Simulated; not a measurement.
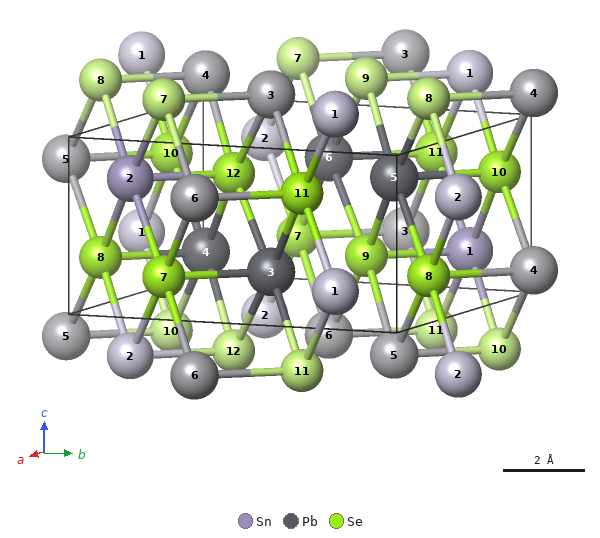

Fig. 1: The structure as given in the input (ball-and-stick view of the cell of the calculation, seen slightly off an axis; neighbours outside the cell are drawn fainter; atoms are numbered from 1 in the order of the input). An atom can appear more than once, as a periodic image. Near neighbours in the periodic cell (some may lie outside the picture): Sn has 5 Se at 2.75 to 3.06 Å; Pb has 5 Se at 2.83 to 3.11 Å; Se has 3 Pb at 2.83 to 3.11 Å and 2 Sn at 3.06 Å; Se has 4 Pb at 3.11 Å and 1 Sn at 2.75 Å.

# SnPb2Se3: single-point calculation

System: SnPb2Se3 (Cmcm, 12 atoms in the cell).
Method: DFT, PBE, plane waves, PAW, no spin polarisation.

The structure was made by a generator, so it may or may not be a known phase. Figures and captions count atoms from 1; the log counts them from 0 in places.

**The input**
```yaml
crystal:
  lattice:
    - [6.4889791, -6.1611611, 0.0]
    - [6.4889791, 6.1611611, 0.0]
    - [0.0, 0.0, 4.4227181]
  atoms:
    - { symbol: Sn, position: [0.132914, 0.867086, 0.25] }
    - { symbol: Sn, position: [0.867086, 0.132914, 0.75] }
    - { symbol: Pb, position: [0.801898, 0.535416, 0.25] }
    - { symbol: Pb, position: [0.464584, 0.198102, 0.25] }
    - { symbol: Pb, position: [0.535416, 0.801898, 0.75] }
    - { symbol: Pb, position: [0.198102, 0.464584, 0.75] }
    - { symbol: Se, position: [0.025881, 0.300118, 0.25] }
    - { symbol: Se, position: [0.699882, 0.974119, 0.25] }
    - { symbol: Se, position: [0.356403, 0.643597, 0.25] }
    - { symbol: Se, position: [0.300118, 0.025881, 0.75] }
    - { symbol: Se, position: [0.974119, 0.699882, 0.75] }
    - { symbol: Se, position: [0.643597, 0.356403, 0.75] }
basis:
  ecutwfc: 420
kpoints:
  mp_grid: { grid: [1, 1, 2] }
hamiltonian:
  xc: pbe
scf:
  occupations: { method: gaussian, width: 0.02 }
output:
  forces: true
  eigenvalues: true
  stress: true
```

Run on 4 threads of AMD EPYC (Zen 5), 160 GiB of memory available, shared host.

Launch command:
```bash
dft run input.yaml --threads 4 --pin off --max-ram 8192MiB --backend cpu --events-out ev --progress --plain --runs-dir out
```

**What the program printed**
```
Engine: dft, x86_64-unknown-linux-gnu
Pseudopotentials: kind: paw
Pseudopotential: Sn, paw, valence charge 14, recommended cutoff 420 eV (normal), Sn.paw
Pseudopotential: Pb, paw, valence charge 14, recommended cutoff 420 eV (normal), Pb.paw
Pseudopotential: Se, paw, valence charge 16, recommended cutoff 420 eV (normal), Se.paw
Functional definition: PBE
  parameter kappa = 0.804
  parameter beta = 0.06672455060314922
  exchange = pbe_x(kappa = kappa, mu = beta*pi^2/3)
  correlation = pbe_c(beta = beta)
Crystal: 12 atoms, lattice volume = 353.637 Å³
Basis set: ecut = 420 eV, 6907 PW (Γ), exchange–correlation on 120×120×60 points (8 copies of the dense FFT grid, shifted against one another)
Bands: 108, of which v1, the nominal top of the filled ones, is band 90 counted from 1 (89 counted from 0)
Symmetry: 8 space group operations
Space group: Cmcm (ITA 63), of the structure as read, at distance tolerance 7.1e-5 Å
k-points: 2
Non-local potential: Sn, projectors of the file, l = 0: 2, l = 1: 2, l = 2: 2, l = 3: 2
Non-local potential: Pb, projectors of the file, l = 0: 2, l = 1: 2, l = 2: 2, l = 3: 2
Non-local potential: Se, projectors of the file, l = 0: 2, l = 1: 2, l = 2: 3, l = 3: 1
PAW form: soft (Blöchl's): semilocal exchange-correlation on the pseudo side does not see the compensation charge
PAW one-centre angular grid: Sn, 590 points (default); XC on 64 Gauss nodes
PAW one-centre angular grid: Pb, 590 points (default); XC on 64 Gauss nodes
PAW one-centre angular grid: Se, 590 points (default); XC on 64 Gauss nodes
Initial density: superposition of atomic densities (neutral atoms: chi_scale 0, normalization atom), corrected by the library's trained network
Initial wavefunctions: pseudopotential atomic-orbital guess
Functional: x = pbe(κ = 0.804, μ = 0.2195149727645171), c = pbe(β = 0.06672455060314922)
SCF iter   1: F=—  HF=-92492.649214 eV  |F-HF|=—  |Δ(HF+E_count)|=         —  Δρ=4.09e-3  dr2=1.28e-1  ethr=1.77e-3  ⟨swp⟩=6.0  Hψ=792  notcnv=0  defer=7
preconditioner: auto → Resta (q_TF=auto, 2.438 Å⁻¹)  ε∞=3.1  [insulator: Δε(μ)=1.173 eV  Ē_g=15.059 eV  σ=0.020 eV  W_gap=1.00  n_scr=82 (ndim 8)  ℏωp=21.6 eV  f_vac=0.003  D(μ)=0.00/eV (n_scr^D=0)  ε∞_Penn≈3.1]
SCF iter   2: F=—  HF=-92492.620519 eV  |F-HF|=—  |Δ(HF+E_count)|=   2.87e-2  Δρ=2.35e-3  dr2=3.90e-2  ethr=7.12e-5  ⟨swp⟩=2.0  Hψ=264  notcnv=0  defer=22
SCF iter   3: F=—  HF=-92492.614457 eV  |F-HF|=—  |Δ(HF+E_count)|=   6.06e-3  Δρ=5.69e-4  dr2=1.42e-3  ethr=2.17e-5  ⟨swp⟩=2.0  Hψ=388  notcnv=0  defer=14
automatic band count: iteration 3 solves 104 bands in place of 108: the levels show a gap, and the empty bands left out lie too high to hold charge; the band table lists the bands solved (type scf.n_extra_bands for more)
SCF iter   4: F=—  HF=-92492.613505 eV  |F-HF|=—  |Δ(HF+E_count)|=   9.53e-4  Δρ=2.97e-4  dr2=1.69e-4  ethr=7.86e-7  ⟨swp⟩=2.0  Hψ=374  notcnv=0  defer=14
SCF iter   5: F=—  HF=-92492.613617 eV  |F-HF|=—  |Δ(HF+E_count)|=   1.12e-4  Δρ=7.83e-5  dr2=2.14e-5  ethr=9.37e-8  ⟨swp⟩=2.0  Hψ=314  notcnv=0  defer=14
SCF iter   6: F=—  HF=-92492.613668 eV  |F-HF|=—  |Δ(HF+E_count)|=   5.08e-5  Δρ=2.11e-5  dr2=1.12e-6  ethr=1.19e-8  ⟨swp⟩=2.0  Hψ=314  notcnv=0  defer=14
SCF iter   7: F=-92492.613668 eV  HF=-92492.613668 eV  |F-HF|=1.33e-8  |Δ(HF+E_count)|=   5.80e-7  Δρ=4.24e-6  dr2=7.87e-8  ethr=5.56e-11  ⟨swp⟩=9.5  Hψ=1136  notcnv=0
SCF 1 converged in 7 iterations: F = -92492.613668 eV  dr2 = 7.87e-8
  greatest PAW one-centre occupation: 1.000 electrons in one spin orbital (limit 2), on the Se atom at site 10 (counted from 0), in its partial waves of l = 2
```

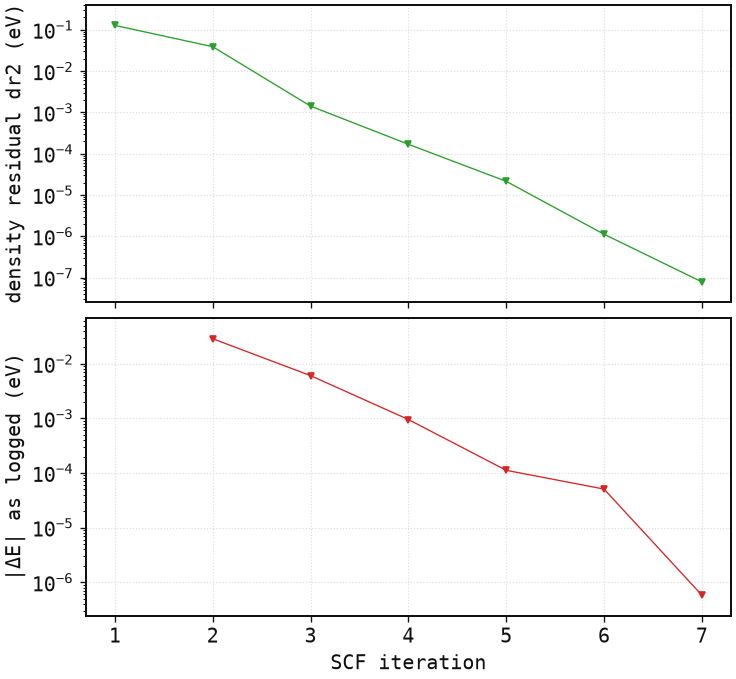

Fig. 2: Convergence of the self-consistent field: density residual dr2 and size of the energy change against the SCF iteration. The residual falls at every step.

```
SCF converged after 7 iterations
Free energy (F): -92492.613668 eV
Harris-Foulkes:  -92492.613668 eV  (|F-HF|=1.33e-8)
Internal energy: -92492.613668 eV  (E = F + TS)
E sigma→0 (E₀):  -92492.613668 eV
Fermi energy:    8.546229 eV
--- Per-component energies (eV) ---
  E_band       = -2741.627401
  E_kinetic    = 2231.866487
  E_local      = -21460.895245  (includes V_loc(G=0)·N_el)
  E_nonlocal   = -2241.512672
  E_hartree    = 10376.462377
  E_xc         = -2276.263817
  E_vxc        = -1312.842236  (∫ρ·V_xc dr)
  E_paw        = -61348.176803  (= ΣΔE_a)
  E_vpaw       = -711.158882  (= ΣTr[D̂ρ^β])
  E_aug_tail   = -0.003211  (compensation charges beyond the density's cutoff)
  E_ewald      = -17774.090783
  E_smearing   = -0.000000  (= −TS)
  E_closure    = 0.000000  (closes the sum)
  Σ components = -92492.613668   (vs F -92492.613668, Δ=0.00e0)
--- Forces (eV/Å), atoms counted from 1 ---
  atom   1  Sn     0.00000000    -0.25055896     0.00000000
  atom   2  Sn     0.00000000     0.25055896     0.00000000
  atom   3  Pb     0.02980012    -0.22718774     0.00000000
  atom   4  Pb    -0.02980012    -0.22718774     0.00000000
  atom   5  Pb     0.02980012     0.22718774     0.00000000
  atom   6  Pb    -0.02980012     0.22718774     0.00000000
  atom   7  Se    -0.06678317     0.42370397     0.00000000
  atom   8  Se     0.06678317     0.42370397     0.00000000
  atom   9  Se     0.00000000     0.56489176     0.00000000
  atom  10  Se    -0.06678317    -0.42370397     0.00000000
  atom  11  Se     0.06678317    -0.42370397     0.00000000
  atom  12  Se     0.00000000    -0.56489176     0.00000000
  max |Σ_I F_I| component: 2.22e-16 eV/Å
--- Stress (GPa, compression-positive) ---
        1.259683       0.000000       0.000000
        0.000000       0.931436       0.000000
        0.000000       0.000000       2.821522
  P = ⅓ Tr σ = 1.6709 GPa (16.709 kbar)
--- Band table (eV) ---
  k-point 0: bands = ["-38.6884", "-38.6884", "-38.6884", "-38.6883", "-38.6869", "-38.6869", "-38.6869", "-38.6868", "-38.6864", "-38.6864", "-38.6842", "-38.6842", "-38.6831", "-38.6830", "-38.6830", "-38.6830", "-38.6735", "-38.6735", "-38.6716", "-38.6715", "-38.6710", "-38.6710", "-38.6710", "-38.6710", "-38.6704", "-38.6704", "-38.6703", "-38.6703", "-38.6682", "-38.6682", "-13.0603", "-13.0600", "-13.0567", "-13.0547", "-13.0154", "-13.0102", "-13.0074", "-13.0055", "-13.0003", "-12.9988", "-8.6701", "-8.6495", "-8.6293", "-8.6279", "-8.6159", "-8.6135", "-8.6102", "-8.6089", "-8.6088", "-8.6086", "-8.6076", "-8.6071", "-8.5932", "-8.5842", "-8.5721", "-8.5663", "-8.5641", "-8.5615", "-8.5534", "-8.5511", "-5.0062", "-4.3278", "-4.3114", "-3.9075", "-3.8941", "-3.6370", "-0.4253", "0.1441", "0.7394", "0.8592", "2.1472", "2.2882", "3.8036", "5.1147", "5.6464", "5.7793", "5.8737", "6.2376", "6.2916", "6.3163", "6.3314", "6.5081", "6.6424", "6.6838", "6.7955", "6.9885", "7.3523", "7.5174", "7.5332", "7.8210", "9.0943", "9.2142", "9.6202", "9.8349", "9.8645", "9.9870", "10.8919", "11.0403", "11.5602", "11.5775", "12.2217", "12.2889", "12.4722", "12.9281"]
  k-point 1: bands = ["-38.6884", "-38.6884", "-38.6883", "-38.6883", "-38.6869", "-38.6869", "-38.6869", "-38.6869", "-38.6864", "-38.6864", "-38.6842", "-38.6842", "-38.6830", "-38.6830", "-38.6830", "-38.6830", "-38.6735", "-38.6735", "-38.6715", "-38.6715", "-38.6709", "-38.6709", "-38.6709", "-38.6709", "-38.6703", "-38.6703", "-38.6703", "-38.6703", "-38.6681", "-38.6681", "-13.0634", "-13.0634", "-13.0530", "-13.0530", "-13.0144", "-13.0144", "-13.0025", "-13.0025", "-13.0002", "-13.0002", "-8.6703", "-8.6703", "-8.6513", "-8.6513", "-8.6177", "-8.6177", "-8.6115", "-8.6115", "-8.5986", "-8.5986", "-8.5877", "-8.5877", "-8.5845", "-8.5845", "-8.5765", "-8.5765", "-8.5630", "-8.5630", "-8.5535", "-8.5535", "-4.0741", "-4.0741", "-3.7914", "-3.7914", "-3.7880", "-3.7880", "0.1345", "0.1345", "0.2729", "0.2729", "1.5093", "1.5093", "4.1446", "4.1446", "4.1740", "4.1740", "5.2662", "5.2662", "5.7095", "5.7095", "5.8696", "5.8696", "6.7601", "6.7601", "6.7667", "6.7667", "6.9318", "6.9318", "7.9979", "7.9979", "9.3034", "9.3034", "10.1060", "10.1060", "10.4218", "10.4218", "10.4414", "10.4414", "12.6708", "12.6709", "12.8604", "12.8604", "12.8610", "12.8610"]
```

**Key numbers**

```tsv
quantity	value
outcome	converged
space group (tolerance 0.01 Å)	Cmcm (63)
electrons treated	180
free energy	−92492.6137 eV
Fermi energy	8.546 eV
gap on the k-point mesh	1.10 eV
pressure	1.67 GPa
largest force (length of the vector)	0.565 eV/Å
wall time	0.67 s (CPU time 2.2 s)
peak memory	0.75 GiB
```

**Notes**

Settings chosen away from the usual ones: kpoints.mp_grid.grid set to [1, 1, 2] (from [4, 4, 6]). These settings are looser than, or depart from, a standard set-up, so the numbers are not reference values for this system. So coarse a mesh can miss the band edges, so the true gap of this method can be much smaller, or zero. Spin–orbit coupling is left out, which matters for Pb.
